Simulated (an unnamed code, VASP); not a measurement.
# Ga12Sb5As7 (generalised stacking fault on (111) (shuffle set) of a GaAs-GaSb solid solution): VASP beside the unnamed code, part 2 of 2

Aim: how closely do two programs agree when they are given the same cell, functional and k mesh?  The structure shown is the end of the unnamed-code relaxation below.

VASP 6.6.1 and the unnamed code.

So far: Starting point; the unnamed code: relaxation, PBE.

### Step 3. VASP: single point, PBE

Level of this step: PBE; plane waves and PAW (Ga_d, Sb, As) (VASP).

The same cell, functional, mesh and smearing now go to VASP, with its own data sets and cutoff.

Lines of VASP's logs that name or quote its potential files are left out.

Input file INCAR:

```
SYSTEM = Ga12Sb5As7
PREC = Accurate
ENCUT = 400
EDIFF = 1E-05
NELM = 100
ISMEAR = -1
SIGMA = 0.025
LREAL = Auto
ALGO = Fast
GGA = PE
NBANDS = 256
LORBIT = 11
LWAVE = .FALSE.
LCHARG = .FALSE.
NCORE = 8
ISIF = 2
```

Input file POSCAR:

```
Ga12Sb5As7
1.0
    8.2665000000      0.0000000000      0.0000000000
    0.0000000000      7.1590000000      0.0000000000
    0.6888500000      0.0000000000     20.2487100000
Ga Sb As
24 10 14
Direct
    0.6736700000      0.4994900000      0.9368500000
    0.7407700000      0.8300000000      0.1098600000
    0.1720200000      0.4995400000      0.9473300000
    0.2412600000      0.8292800000      0.1085400000
    0.4206000000      0.9995600000      0.9514300000
    0.4919600000      0.3333200000      0.1098200000
    0.4760200000      0.6659300000      0.2737800000
    0.7301900000      0.1679300000      0.2593200000
    0.7116900000      0.4997800000      0.4309700000
    0.7032600000      0.8345700000      0.5980500000
    0.9240900000      0.9994400000      0.9368000000
    0.9894500000      0.3345200000      0.1092000000
    0.9799600000      0.6683000000      0.2598600000
    0.2243800000      0.1645400000      0.2734100000
    0.2132200000      0.5001000000      0.4416600000
    0.2004900000      0.8358000000      0.6059400000
    0.4637900000      0.9994200000      0.4395500000
    0.4493600000      0.3327700000      0.6046700000
    0.4345600000      0.6669200000      0.7662400000
    0.6870000000      0.1680200000      0.7660100000
    0.9631500000      0.9978200000      0.4308900000
    0.9512800000      0.3333300000      0.6088800000
    0.9376900000      0.6672200000      0.7753700000
    0.1860300000      0.1666200000      0.7633000000
    0.7444700000      0.4992000000      0.0605200000
    0.7188400000      0.1663300000      0.3874800000
    0.7048500000      0.4992500000      0.5583500000
    0.6888500000      0.8341700000      0.7247000000
    0.9948000000      0.0007800000      0.0614100000
    0.9676100000      0.6674800000      0.3882500000
    0.4255300000      0.6674600000      0.8961200000
    0.6747000000      0.1666400000      0.8944600000
    0.9528300000      0.0022000000      0.5580200000
    0.1772300000      0.1641600000      0.8943100000
    0.7295800000      0.8338800000      0.2298900000
    0.2451200000      0.4992000000      0.0673900000
    0.2307700000      0.8340000000      0.2303600000
    0.4946100000      0.9992500000      0.0697400000
    0.4816700000      0.3356000000      0.2312900000
    0.4662000000      0.6647800000      0.3977800000
    0.9809700000      0.3338200000      0.2292400000
    0.2188400000      0.1673400000      0.3975100000
    0.2035800000      0.5007800000      0.5659500000
    0.1896700000      0.8316800000      0.7287800000
    0.4524100000      0.0001900000      0.5633800000
    0.4398500000      0.3331100000      0.7268800000
    0.9381200000      0.3314100000      0.7306500000
    0.9227300000      0.6654300000      0.8992700000
```

Input file KPOINTS:

```
Automatic mesh
0
Gamma
2 2 1
0 0 0
```

Potentials, in the order of the species: Ga_d, Sb and As (PBE family, release 64).

Launch:

```bash
> mpirun -np 8 vasp_std
```

Numbers of over 12 decimals in the logs are rounded to 6 here.

Output:

```text
[banner, memory and clock lines left out]
running    8 mpi-ranks, on    1 nodes
[...]
|                                                                             |
|           W    W    AA    RRRRR   N    N  II  N    N   GGGG   !!!           |
|           W    W   A  A   R    R  NN   N  II  NN   N  G    G  !!!           |
|           W    W  A    A  R    R  N N  N  II  N N  N  G       !!!           |
|           W WW W  AAAAAA  RRRRR   N  N N  II  N  N N  G  GGG   !            |
|           WW  WW  A    A  R   R   N   NN  II  N   NN  G    G                |
|           W    W  A    A  R    R  N    N  II  N    N   GGGG   !!!           |
|                                                                             |
|     For optimal performance we recommend to set                             |
|       NCORE = 2 up to number-of-cores-per-socket                            |
|     NCORE specifies how many cores store one orbital (NPAR=cpu/NCORE).      |
|     This setting can greatly improve the performance of VASP for DFT.       |
|     The default, NCORE=1 might be grossly inefficient on modern             |
|     multi-core architectures or massively parallel machines. Do your        |
|     Unfortunately you need to use the default for GW and RPA                |
|     calculations (for HF NCORE is supported but not extensively tested      |
|     yet).                                                                   |
|                                                                             |

 LDA part: xc-table for (Slater+PW92), standard interpolation
 POSCAR, INCAR and KPOINTS ok, starting setup
[...]
entering main loop
       N       E                     dE             d eps       ncg     rms          rms(c)
DAV:   1     0.453031044338E+04    0.45303E+04   -0.14860E+05  2048   0.196E+03
DAV:   2     0.728917256638E+03   -0.38014E+04   -0.37128E+04  2248   0.555E+02
DAV:   3    -0.772304738583E+02   -0.80615E+03   -0.73537E+03  2336   0.192E+02
DAV:   4    -0.183160302480E+03   -0.10593E+03   -0.10292E+03  2584   0.621E+01
[...]
RMM:  13    -0.185152809525E+03   -0.85352E-04   -0.65570E-04  2900   0.456E-02    0.144E-02
RMM:  14    -0.185152841865E+03   -0.32340E-04   -0.28031E-04  2563   0.273E-02    0.603E-03
RMM:  15    -0.185152851593E+03   -0.97279E-05   -0.85214E-05  1824   0.158E-02
   1 F= -.18515285E+03 E0= -.18514716E+03  d E =-.113738E-01
```

OUTCAR, selected parts (step 3):

```text
  Total       28.2320395     22.8286626     22.3388970      1.0539030      0.3213034     -6.5185321
  in kB       37.7469132     30.5224688     29.8676405      1.4090936      0.4295903     -8.7154336
  external PRESSURE =      32.7123408 kB  Pullay stress =       0.0000000 kB

 POSITION                                       TOTAL-FORCE (eV/Angst)
 -----------------------------------------------------------------------------------
      6.21424      3.57585     18.97000         0.699421      0.287506      0.005701
      6.19925      5.94197      2.22452        -0.510884      0.314958     -0.001396
      2.07457      3.57621     19.18221        -0.392060      0.105663     -0.002990
      2.06914      5.93682      2.19779         0.720466     -0.298366     -0.001586
      4.13228      7.15585     19.26523         0.333340     -0.016234     -0.004821
      4.14244      2.38624      2.22371        -0.675229     -0.452134     -0.001780
      4.12361      4.76739      5.54369         0.003135      0.038099      0.000432
      6.21475      1.20221      5.25090        -0.134325     -0.075740      0.003675
      6.18006      3.57793      8.72659        -0.490858      0.305380      0.003911
      6.22547      5.97469     12.10974        -1.111852      0.247269      0.003902
      8.28430      7.15499     18.96899        -0.160036     -0.954779      0.006267
      8.25451      2.39483      2.21116         0.955172      0.207201     -0.001705
      8.27984      4.78436      5.26183        -0.092471     -0.067945      0.003315
      2.04318      1.17794      5.53620         0.256758      0.103586     -0.000216
[...]
-----------------------------------------------------------------------------------
    total drift:                               -0.047166      0.013866     -0.000110

  FREE ENERGIE OF THE ION-ELECTRON SYSTEM (eV)
  ---------------------------------------------------
  free  energy   TOTEN  =      -185.1528515929 eV

  energy  without entropy=     -185.1414777546  energy(sigma->0) =     -185.14716467

[... 3 further parts left out ...]
[key lines of the parts left out:]
E-fermi :   4.5535
```

The gap is read on the k-mesh alone, so it is an upper bound where the band edges lie off the mesh.

### Step 4. Differences

Known differences besides the PAW data sets themselves: the data sets hold 672 valence electrons in the unnamed code (default PAW (the set named soft_2) files) and 432 in VASP; the cutoff is 420 eV in the unnamed code and 400 eV in VASP (PREC = Accurate, projectors in real space); VASP leaves aspherical gradient terms in its spheres out (LASPH is not set), the unnamed code keeps them. Total energies have different zeros and are not compared.

The two programs side by side:

```csv
quantity,unnamed code,VASP,difference
gap on the k mesh (eV),0.107,0.109,-0.002
```

Forces on 10 of the 48 atoms, picked by the larger force of the two programs (eV/Å; atoms numbered as in POSCAR):

```
atom         unnamed x, y, z            VASP x, y, z
 Ga1    0.694, 0.289, -0.001     0.699, 0.288, 0.006
 Ga4    0.719, -0.297, 0.001   0.720, -0.298, -0.002
 Ga6   -0.668, -0.449, 0.000  -0.675, -0.452, -0.002
Ga10    -1.107, 0.247, 0.001    -1.112, 0.247, 0.004
Ga11  -0.162, -0.949, -0.001   -0.160, -0.955, 0.006
Ga12     0.950, 0.207, 0.002    0.955, 0.207, -0.002
Ga16    0.537, -0.546, 0.000    0.539, -0.547, 0.000
Ga19   -0.718, -0.492, 0.000   -0.720, -0.496, 0.005
Ga20    -0.215, 0.737, 0.000    -0.218, 0.740, 0.003
Ga21    0.886, 0.654, -0.001     0.892, 0.657, 0.006
```

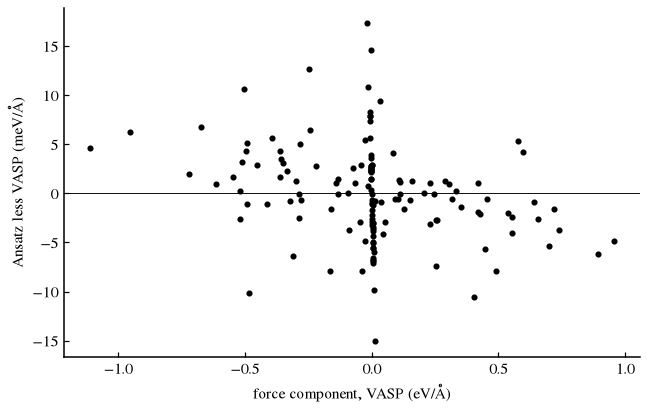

Difference of the force components against their size.

The forces differ by 4.9 meV/Å r.m.s., which is 1.5 % of the r.m.s. force of 0.33 eV/Å (both taken over all components).

### Step 5. Results

| Item | Value |
| --- | --- |
| r.m.s. force difference (single point, PBE) | 1.5 % of the r.m.s. force |

What this shows: The r.m.s. force difference is 1.5 % of the r.m.s. force (single point, PBE), within the 3 % picked in this series as the mark of a large difference. How closely two codes agree says nothing of how well the functional describes the real material.

[Lines on the potential files, build, host, timing and source positions are cut from VASP's logs without a mark.]

[Logs are printed without paths, hosts, clocks, repeated set-up lines and the standing remarks that a program may print on its own settings, such as how far it seeks lower states.]

[Hosts, paths, dates, database ids (printed as entryN), source tags and the programs' standing remarks are cut or masked in the printed files.]
